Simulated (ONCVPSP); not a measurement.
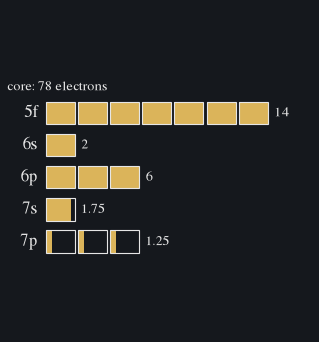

The valence shells of the reference configuration: a box for each of the 2l + 1 orbitals, shaded by the share of the shell that is filled, with the electron count at the right. The shells are those of the unaltered input.

Pseudopotential generation for Lr

System: lawrencium (Lr, Z = 103), core [Xe] 4f14 5d10, reference valence 5f14 6s2 6p6 7s1.75 7p1.25, valence charge 25. (This line and the method describe the unaltered input from which the odd one was made.)
Method: ONCV potential, PBE, scalar-relativistic, made with ONCVPSP 4.0.1.

**Input**
```
# ATOM AND REFERENCE CONFIGURATION
# atsym  z   nc   nv     iexc    psfile
  Lr 103.00   13    5        4      upf
#
#   n    l    f
    1    0    2.00
    2    0    2.00
    2    1    6.00
    3    0    2.00
    3    1    6.00
    3    2   10.00
    4    0    2.00
    4    1    6.00
    4    2   10.00
    4    3   14.00
    5    0    2.00
    5    1    6.00
    5    2   10.00
    5    3   14.00
    6    0    2.00
    6    1    6.00
    7    0    1.75
    7    1    1.25
#
# PSEUDOPOTENTIAL AND OPTIMIZATION
# lmax
    3
#
#   l,   rc,      ep,       ncon, nbas, qcut
    0    1.70    0.00    3    6    5.30
    1    2.85    0.00    4    8    3.80
    2    2.70    0.02    3    6    4.00
    3    1.30    0.00    4    9   15.90
#
# LOCAL POTENTIAL
# lloc, lpopt,  rc(5),   dvloc0
    4    5    1.20    6.00
#
# VANDERBILT-KLEINMAN-BYLANDER PROJECTORs
# l, nproj, debl
    0    2    1.70
    1    2    3.30
    2    2    3.40
    3    2    0.60
#
# MODEL CORE CHARGE
# icmod, fcfact, rcfact
    3    4.75    1.20
#
# LOG DERIVATIVE ANALYSIS
# epsh1, epsh2, depsh
    5.00   -4.00    0.02
#
# OUTPUT GRID
# rlmax, drl
    6.00    0.01
#
# TEST CONFIGURATIONS
# ncnf
    4
# nvcnf
#   n    l    f
    5
    5    3   14.00
    6    0    2.00
    6    1    6.00
    7    0    2.00
    7    1    1.00
#
    5
    5    3   14.00
    6    0    2.00
    6    1    6.00
    7    0    2.00
    7    1    0.00
#
    5
    5    3   14.00
    6    0    2.00
    6    1    6.00
    7    0    1.00
    7    1    0.00
#
    6
    5    3   14.00
    6    0    2.00
    6    1    6.00
    7    0    1.00
    7    1    0.00
    6    2    1.00
#
```

Command:
```bash
oncvpsp.x < Lr.dat > Lr.out
```

**The program's output (extracts)**
```
ONCVPSP  (Optimized Norm-Conservinng Vanderbilt PSeudopotential)
scalar-relativistic version 4.0.1

ONCVPSP  (Optimized Norm-Conservinng Vanderbilt PSeudopotential)
scalar-relativistic version 4.0.1 03/01/2019

While it is not required under the terms of the GNU GPL, it is
suggested that you cite D. R. Hamann, Phys. Rev. B 88, 085117 (2013)
in any publication utilizing these pseudopotentials.

test_data: must have epsh2 > epsh1
ERROR: test_data found   1 ERROR; stopping
```

**Outcome**

```
quantity                      value
 outcome     refused by the program
hardware  1 CPU thread, shared host
```

**Diagnosis**

This input holds a deliberate fault: epsh1 and epsh2 swapped. The generator stopped with the message “test_data: must have epsh2 > epsh1”.

Timing: the ONCVPSP run behind this lasted 0.01 s of wall time on one thread (processor not recorded).
